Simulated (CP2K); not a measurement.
# C2H3BrClF (SMILES FC(Br)CCl) at PM3

What is the vertical ionisation energy of C2H3BrClF at PM3? 

Program for the calculation: CP2K 2026.2.

2 further runs of the same task are left out: 2 set aside as unsound or not needed.

**1. The molecule**

The species is C2H3BrClF (8 atoms), meant as a singlet with charge 0. SMILES: `FC(Br)CCl`. The coordinates come from a GFN2-xTB relaxation. This is one conformer, not always the lowest.

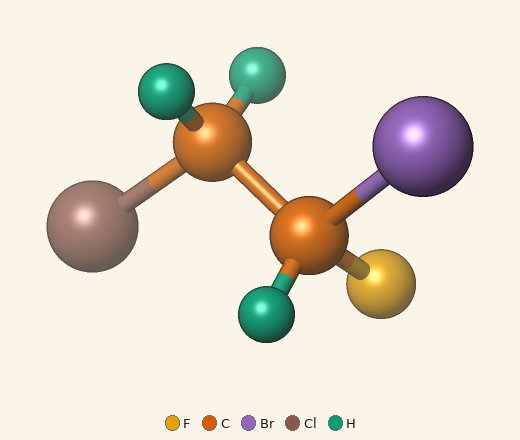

Viewed from a chosen angle; fluorine amber, carbon orange, bromine purple, chlorine brown, hydrogen teal.

**2. Energy and forces at PM3**

File molecule.xyz:

```xyz
8

F     -1.419660    -0.452930     0.911580
C     -0.217670     0.112850     0.687920
Br     1.076660    -0.749160     1.888550
C      0.231190    -0.087760    -0.742270
Cl    -0.768470     0.922870    -1.823910
H     -0.274890     1.166670     0.980240
H      1.270400     0.217140    -0.863330
H      0.102430    -1.129690    -1.038790
```

File calc.inp:

```
&GLOBAL
  PROJECT_NAME calc
  RUN_TYPE ENERGY_FORCE
  PRINT_LEVEL MEDIUM
&END GLOBAL

&FORCE_EVAL
  METHOD Quickstep
  &DFT
    &QS
      METHOD PM3
      EPS_DEFAULT 1.0E-10
      &SE
        &COULOMB
          CUTOFF [angstrom] 50
          RC_RANGE [angstrom] 0
        &END COULOMB
        &EXCHANGE
          CUTOFF [angstrom] 50
          RC_RANGE [angstrom] 0
        &END EXCHANGE
      &END SE
    &END QS
    &POISSON
      PERIODIC NONE
      POISSON_SOLVER ANALYTIC
    &END POISSON
    &SCF
      SCF_GUESS ATOMIC
      EPS_SCF 1.0E-07
      MAX_SCF 40
      &OT
        MINIMIZER DIIS
        PRECONDITIONER FULL_SINGLE_INVERSE
      &END OT
      &OUTER_SCF
        EPS_SCF 1.0E-07
        MAX_SCF 5
      &END OUTER_SCF
    &END SCF
    &PRINT
      &MOMENTS
        PERIODIC F
        REFERENCE COM
        MAX_MOMENT 1
      &END MOMENTS
      &MO_CUBES
        NLUMO 3
        NHOMO -1
        WRITE_CUBE F
      &END MO_CUBES
      &HIRSHFELD OFF
      &END HIRSHFELD
    &END PRINT
  &END DFT
  &SUBSYS
    &CELL
      ABC 12.7 12.3 13.7
      PERIODIC NONE
    &END CELL
    &TOPOLOGY
      COORD_FILE_NAME molecule.xyz
      COORD_FILE_FORMAT XYZ
      &CENTER_COORDINATES
      &END CENTER_COORDINATES
    &END TOPOLOGY
  &END SUBSYS
  &PRINT
    &FORCES ON
    &END FORCES
  &END PRINT
&END FORCE_EVAL
```

Launch:

```
OMP_NUM_THREADS=1 cp2k.psmp calc.inp > calc.out
```

Output:

```text
CP2K| version string:                                       CP2K version 2026.2
[...]
 GLOBAL| Method name                                                        CP2K
[...]
 GLOBAL| Run type                                                   ENERGY_FORCE
[...]
                             - Atoms:                                          8
[...]
                             - Spherical basis functions:                     23
[...]
 Number of electrons:                                                         32
[...]
     1 OT DIIS     0.80E-01    0.0     0.29846384       -47.4759170937 -4.75E+01
[...]
    17 OT DIIS     0.80E-01    0.0     0.00000008       -51.2365478805 -1.32E-12
  *** SCF run converged in    17 steps ***
  Core-core repulsion energy [eV]:                           2281.10011952466084
  Core Hamiltonian energy [eV]:                             -2272.21421887009183
  Two-electron integral energy [eV]:                        -2806.20654503397236
  Electronic energy [eV]:                                   -3675.31749138707801
  Total energy [eV]:                                        -1394.21737186241717
  Atomic reference energy [eV]:                              1391.76669171486287
  Heat of formation [kcal/mol]:                               -56.51403124095636
[...]
 SE_DIPOLE| Moment [Debye]         -1.01384766      -0.55146592       0.58282403
 SE_DIPOLE| Derivative [a.u.]       0.00000000       0.00000000       0.00000000
 *** WARNING in qs_scf_post_se.F:140 :: Printing of MO cube files not ***
 *** implemented for Semi-Empirical method.                           ***
 ENERGY| Total FORCE_EVAL ( QS ) energy [hartree]            -51.236547880548301
 FORCES| Atomic forces [hartree/bohr]
 FORCES|   Atom     x               y               z               |f|
 FORCES|      1 -2.14500310E-03  4.00248754E-04  2.90266862E-03   3.63135271E-03
 FORCES|      2 -7.15519138E-03 -1.84209975E-03 -5.88949853E-03   9.44861303E-03
 FORCES|      3  2.10034779E-03 -8.74967564E-04 -5.70856460E-03   6.14530218E-03
 FORCES|      4 -4.35921223E-03  4.85230895E-03  5.78470903E-03   8.71839962E-03
 FORCES|      5  7.10789912E-04 -1.52974805E-03  4.00801324E-03   4.34850796E-03
 FORCES|      6 -6.56483020E-04  7.85406539E-03  2.96926074E-03   8.42222194E-03
 FORCES|      7  8.74837111E-03 -4.04536968E-04 -6.06503958E-05   8.75792930E-03
 FORCES|      8  2.75638093E-03 -8.45527076E-03 -4.00593810E-03   9.75380846E-03
 FORCES| Sum    -2.02962647E-15  2.49800181E-16  3.88578059E-16
 FORCES| Total atomic force                                       2.08153228E-15
[...]
```

Run time: 0.5 s. Hardware: 1 thread of Arm Neoverse V2, shared host.

**3. The doublet cation**

molecule.xyz is that of step 2.

File molecule.inp:

```
&GLOBAL
  PROJECT_NAME molecule
  RUN_TYPE ENERGY_FORCE
  PRINT_LEVEL MEDIUM
&END

&FORCE_EVAL
  METHOD Quickstep
  &DFT
    CHARGE 1
    MULTIPLICITY 2
    UKS T
    &QS
      METHOD PM3
      EPS_DEFAULT 1.0E-10
      &SE
        &COULOMB
          CUTOFF [angstrom] 50
          RC_RANGE [angstrom] 0
        &END
        &EXCHANGE
          CUTOFF [angstrom] 50
          RC_RANGE [angstrom] 0
        &END
      &END
    &END
    &POISSON
      PERIODIC NONE
      POISSON_SOLVER ANALYTIC
    &END
    # SCF settings
    &SCF
      SCF_GUESS ATOMIC
      EPS_SCF 1.0E-07
      MAX_SCF 150
      ADDED_MOS 2
      &DIAGONALIZATION
        ALGORITHM STANDARD
      &END
      &MIXING
        METHOD DIRECT_P_MIXING
        ALPHA 0.4
      &END
    &END
    &PRINT
      &MOMENTS
        PERIODIC F
        REFERENCE COM
        MAX_MOMENT 1
      &END
      &MO ON
        ENERGIES T
        OCCUPATION_NUMBERS T
        NDIGITS 6
        &EACH
          QS_SCF 0
        &END
        ADD_LAST NUMERIC
      &END
      &HIRSHFELD OFF
      &END
    &END
  &END
  &SUBSYS
    &CELL
      ABC [angstrom] 12.7 12.3 13.7
      PERIODIC NONE
    &END
    &TOPOLOGY
      COORD_FILE_NAME molecule.xyz
      COORD_FILE_FORMAT XYZ
      &CENTER_COORDINATES
      &END
    &END
  &END
  &PRINT
    &FORCES ON
    &END
  &END
&END
```

Launch:

```
OMP_NUM_THREADS=1 cp2k.psmp molecule.inp > molecule.out
```

Output:

```text
CP2K| version string:                                       CP2K version 2026.2
[...]
 GLOBAL| Method name                                                        CP2K
[...]
 GLOBAL| Run type                                                   ENERGY_FORCE
[...]
                             - Atoms:                                          8
[...]
                             - Spherical basis functions:                     23
[...]
 Number of electrons:                                                         16
[...]
     1 P_Mix/Diag. 0.40E+00    0.0     0.37576157       -45.7014297165 -4.57E+01
[...]
    34 DIIS/Diag.  0.28E-07    0.0     0.00000004       -50.8466810012  1.42E-14
  *** SCF run converged in    34 steps ***
  Core-core repulsion energy [eV]:                           2281.10011952466084
  Core Hamiltonian energy [eV]:                             -2216.33746034483283
  Two-electron integral energy [eV]:                        -2896.74242747217431
  Electronic energy [eV]:                                   -3664.70867408092045
  Total energy [eV]:                                        -1383.60855455625915
  Atomic reference energy [eV]:                              1391.76669171486287
  Heat of formation [kcal/mol]:                               188.13112707077059
[...]
 SE_DIPOLE| Moment [Debye]          2.18618751      -4.79899572      10.44554949
 SE_DIPOLE| Derivative [a.u.]       0.00000000       0.00000000       0.00000000
 ENERGY| Total FORCE_EVAL ( QS ) energy [hartree]            -50.846681001227118
 FORCES| Atomic forces [hartree/bohr]
 FORCES|   Atom     x               y               z               |f|
 FORCES|      1 -3.55049521E-03  1.50794380E-03 -2.19738268E-03   4.43941453E-03
 FORCES|      2  2.04161038E-03 -8.39027070E-03  9.85544627E-03   1.31032300E-02
 FORCES|      3 -5.86020779E-04  1.44799818E-03 -1.03378858E-02   1.04552380E-02
 FORCES|      4 -2.99812760E-02  2.74008781E-02 -5.34119039E-03   4.09660023E-02
 FORCES|      5  1.22060148E-02 -1.41706322E-02  1.26530516E-02   2.25808178E-02
 FORCES|      6 -1.43941185E-03  9.33674693E-03  2.07052781E-03   9.67128922E-03
 FORCES|      7  1.61313809E-02 -1.71292582E-03 -1.10783154E-03   1.62598541E-02
 FORCES|      8  5.17819772E-03 -1.54197382E-02 -5.59473534E-03   1.72012535E-02
 FORCES| Sum    -1.03042574E-15 -6.93889390E-17  8.32667268E-16
 FORCES| Total atomic force                                       1.32662234E-15
[...]
```

It took 0.26 s on 1 thread of Arm Neoverse V2, shared host.

**4. Summary of results**

At PM3:

| quantity | value |
| --- | --- |
| singlet C2H3BrClF: total energy | -51.23655 Eh |
| singlet C2H3BrClF: dipole moment | 1.29 D |
| singlet C2H3BrClF: heat of formation at this unrelaxed shape | -56.5 kcal/mol |
| singlet C2H3BrClF: largest force on an atom | 0.502 eV/Å |
| doublet cation: total energy | -50.84668 Eh |
| doublet cation: HOMO energy (highest over α and β) | -15.02 eV |
| doublet cation: LUMO energy (lowest over α and β) | -10.30 eV |
| doublet cation: heat of formation at this unrelaxed shape | 188.1 kcal/mol |
| doublet cation: largest force on an atom | 2.107 eV/Å |
| vertical ionisation energy (to the doublet cation) | 10.609 eV |

In words: Removing an electron at fixed nuclei costs 10.61 eV (245 kcal/mol). The largest force (singlet C2H3BrClF) is 0.50 eV/Å: the shape isn't a stationary point for this species at this level.
